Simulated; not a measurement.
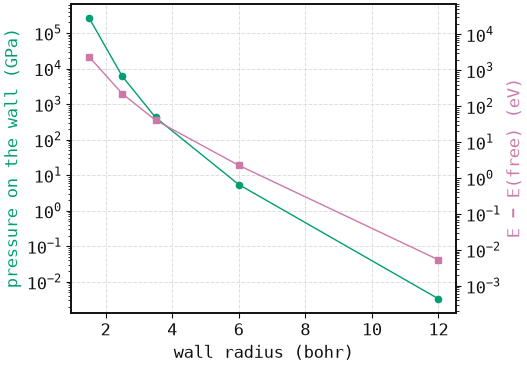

System: a free Fm atom, configuration [Rn] 5f12 7s2. It is put inside a hard spherical wall of varying radius. Theory: scalar-relativistic Kohn-Sham, PBEsol, spin-unpolarised, spherical densities, finite nucleus (computed with the in-house radial solver). The plot shows the pressure on the wall (left axis) and the energy above the free species (right axis).

**Read the pressure and the energy cost of confinement.**

The pressure grows from 0.0033 GPa at 12 bohr through 420 GPa at 3.5 bohr to 270000 GPa at 1.5 bohr, and the energy above the free species from 0.00529 eV through 41.0 eV to 2414 eV. The pressure is −dE/dV with V = 4πR³/3.

Cost: 8 timed runs behind this needed 0.2 to 0.27 s of wall time each (median 0.24 s), on one thread (processor not recorded).
